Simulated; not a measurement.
A series of calculations on CH₅FO₃Si

## 1. Relaxation

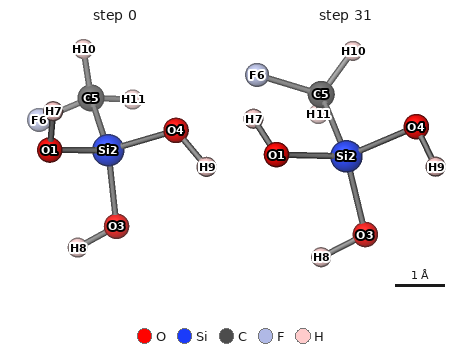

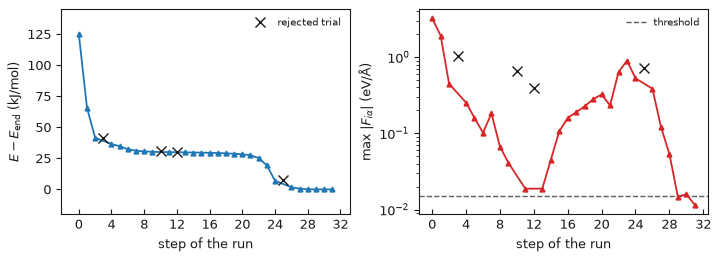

First and last geometry of a relaxation of CH5FO3Si, with the history of the run. Style: ball-and-stick. Shown from a free direction.

The run was meant to prepare an end point of a later path (torsion) calculation, from a guessed geometry; whether the relaxed structure still is that end point isn't judged here.

These are results of an electronic-structure code, RKS PBE-D4/STO-3G, not measurements.

The input:
```yaml
crystal:
  periodic: [false, false, false]
  atoms:
    - { symbol: O, position_ang: [-1.3821, -1.1198, -0.3897] }
    - { symbol: Si, position_ang: [-0.2529, -0.1358, 0.2783] }
    - { symbol: O, position_ang: [0.5551, -1.1174, 1.3034] }
    - { symbol: O, position_ang: [-0.9663, 0.97, 1.24] }
    - { symbol: C, position_ang: [0.8589, 0.6819, -1.0005] }
    - { symbol: F, position_ang: [1.5453, -0.2504, -1.6733] }
    - { symbol: H, position_ang: [-2.1868, -0.5873, -0.6999] }
    - { symbol: H, position_ang: [0.9628, -1.912, 0.894] }
    - { symbol: H, position_ang: [-0.9286, 0.7941, 2.2335] }
    - { symbol: H, position_ang: [0.2813, 1.2736, -1.6814] }
    - { symbol: H, position_ang: [1.5787, 1.3461, -0.4838] }
basis:
  gaussian: { orbitals: STO-3G }
hamiltonian:
  xc: pbe
  dispersion: d4
relax:
  f_tol: 0.015
  max_steps: 40
```

Launched with:
```bash
dft run input.yaml --threads 1 --pin off --max-ram 2048MiB --backend cpu --events-out ev --progress --plain --runs-dir out
```

Question: What do the curves and the structures tell?

Answer: It converged. After 27 accepted moves (31 points after the start) the energy has fallen by 125.4 kJ/mol. The largest force component goes from 3.3 to 0.011 eV/Å. The line search rejected the trial steps at points 3, 10, 12, 25 of the run, counted from 0. The largest move after the best rigid fit is that of F6, 1.56 Å. Largest moves by element: F 1.56 Å, H 1.52 Å, O 0.43 Å, Si 0.21 Å, C 0.17 Å. Near-neighbour distances that change, for instance: C5–F6 1.339 → 1.452 Å, Si2–O3 1.633 → 1.726 Å, Si2–O4 1.630 → 1.719 Å, O1–Si2 1.640 → 1.711 Å. Among the angles between lasting bonds that change: O1–Si2–C5 113.0° → 97.2°, Si2–O1–H7 110.9° → 96.0°, Si2–O4–H9 116.5° → 102.6°. Among other motions, groups turn about O1–Si2 by about 75°, Si2–C5 by about 65°, Si2–O3 by about 25°.

Limits of the set-up: STO-3G is a minimal basis, so the numbers are rough.

## 2. Relaxation

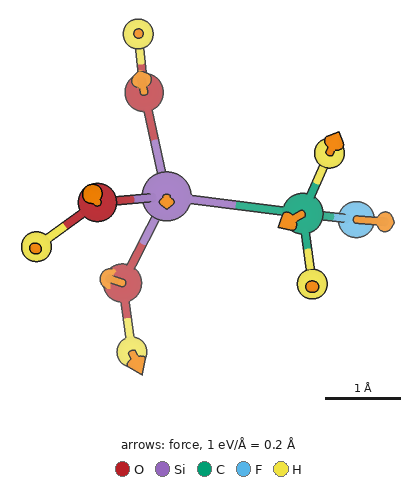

Starting geometry of CH5FO3Si with the computed forces as orange arrows. A ball-and-stick model, seen face on.

The run was meant to prepare an end point of a later path (torsion) calculation, from a guessed geometry; whether the relaxed structure still is that end point isn't judged here.

Computed with an electronic-structure code, RKS PBE-D4/STO-3G. Set-up: no spin polarisation; force threshold 0.015 eV/Å; at most 40 steps.

> Is this structure relaxed? If not, where do the atoms go?

It isn't relaxed: the largest force vector, on the F atom, is 4.70 eV/Å. The final displacements have little in common with the starting forces (cosine between the two patterns 0.23). The energy falls by 1.113 eV in 8 geometry steps. Largest force component: 3.5 eV/Å at the start, 0.0096 eV/Å at the end. The largest move after the best rigid fit is that of an H atom, 0.47 Å. Largest moves by element: H 0.47 Å, O 0.33 Å, F 0.17 Å, Si 0.14 Å, C 0.02 Å. Near-neighbour distances that change, for instance: O–Si 1.630 → 1.729 Å, C–F 1.339 → 1.417 Å, C–Si 1.882 → 1.946 Å, C–H 1.071 → 1.126 Å. Among the angles between lasting bonds that change: Si–O–H 116.5° → 102.8°, Si–O–H 115.5° → 102.9°, O–Si–C 111.4° → 100.7°. Among other motions, groups turn about O–Si by about 45°, O–Si by about 30°. The run took 18 s on 1 thread of Intel(R) Xeon(R) 6975P-C (Granite Rapids) (shared host), peak memory 0.17 GiB.

Limits of the set-up: STO-3G is a minimal basis, so the numbers are rough.

## 3. Path

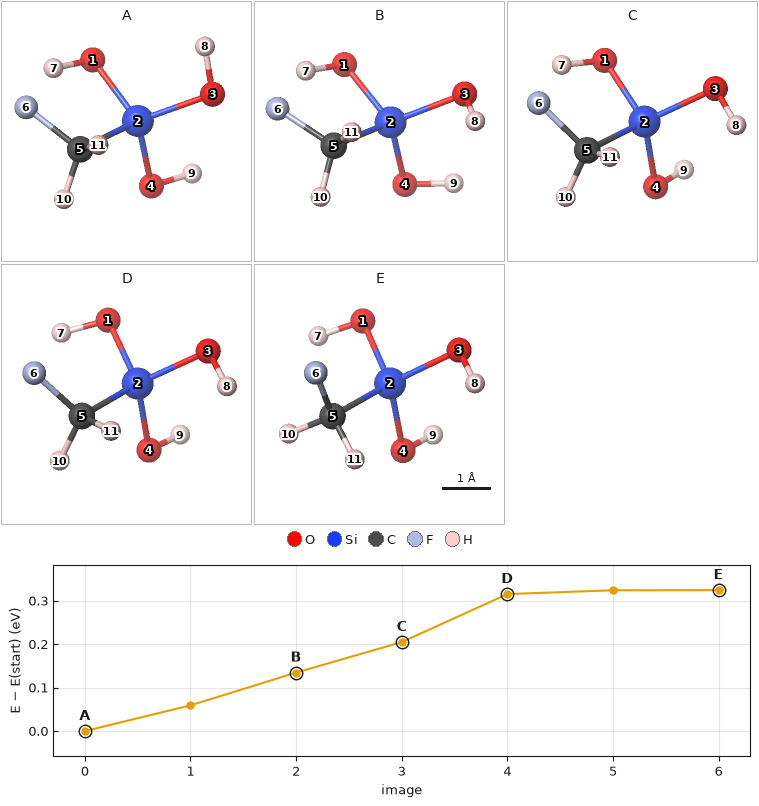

A search for the minimum-energy path of CH5FO3Si by the nudged elastic band. Images are numbered from 0 (start) to 6 (end). Frames A to E are images 0, 2, 3, 4, 6. The picture is a ball-and-stick view, seen at a tilt.

Theory: RKS PBE-D4/STO-3G.

Input
```yaml
crystal:
  periodic: [false, false, false]
  atoms:
    - { symbol: O, position_ang: [-1.167512, -1.20485, -0.457319] }
    - { symbol: Si, position_ang: [-0.237876, -0.11619, 0.48016] }
    - { symbol: O, position_ang: [0.607385, -0.969159, 1.720555] }
    - { symbol: O, position_ang: [-1.007381, 1.17906, 1.308087] }
    - { symbol: C, position_ang: [0.723959, 0.70554, -0.987575] }
    - { symbol: F, position_ang: [0.175128, 0.049207, -2.161269] }
    - { symbol: H, position_ang: [-0.804438, -0.876766, -1.401939] }
    - { symbol: H, position_ang: [0.634655, -1.932023, 1.344188] }
    - { symbol: H, position_ang: [-1.234347, 0.757816, 2.224409] }
    - { symbol: H, position_ang: [0.545034, 1.806287, -1.074458] }
    - { symbol: H, position_ang: [1.830793, 0.544079, -0.974238] }
basis:
  gaussian: { orbitals: STO-3G }
hamiltonian:
  xc: pbe
  dispersion: d4
neb:
  order_check: false
  images: 5
  f_tol: 0.05
  max_iterations: 60
  initial_path: idpp
  final_atoms:
    - { symbol: O, position_ang: [-1.67225954, -1.07411758, -0.3436711] }
    - { symbol: Si, position_ang: [-0.27652333, -0.28708072, 0.29246576] }
    - { symbol: O, position_ang: [0.41257074, -1.61049549, 1.15574221] }
    - { symbol: O, position_ang: [-0.67389414, 1.04662083, 1.31909787] }
    - { symbol: C, position_ang: [0.88409231, 0.5877463, -1.00152019] }
    - { symbol: F, position_ang: [1.47979419, -0.27354259, -1.95605813] }
    - { symbol: H, position_ang: [-2.07664278, -0.35657892, -0.96862692] }
    - { symbol: H, position_ang: [1.32578175, -1.23479391, 1.46190933] }
    - { symbol: H, position_ang: [-1.30581712, 0.61855427, 2.01781011] }
    - { symbol: H, position_ang: [0.28655891, 1.38553211, -1.52433841] }
    - { symbol: H, position_ang: [1.68173899, 1.14115668, -0.43220954] }
```

Run as
```bash
dft run input.yaml --threads 1 --pin off --max-ram 2048MiB --backend cpu --events-out ev --progress --plain --runs-dir out
```

### What happens along the path, and what is the barrier?

The motion is a rotation about the Si2–O3 bond by about 145°, with a turn of about 45° about O1–Si2, with a turn of about 65° about Si2–C5. No bond forms or breaks between the ends. No barrier shows: the energy is highest at the end, and the end lies 0.32 eV above the start. The band converged in 36 iterations. The largest component of the band force went from 0.88 to 0.033 eV/Å.

Limits of the set-up: STO-3G is a minimal basis, so the numbers are rough.

Cost: 3.9 min on 1 thread of Intel(R) Xeon(R) 6975P-C (Granite Rapids) (shared host), peak memory 0.11 GiB.
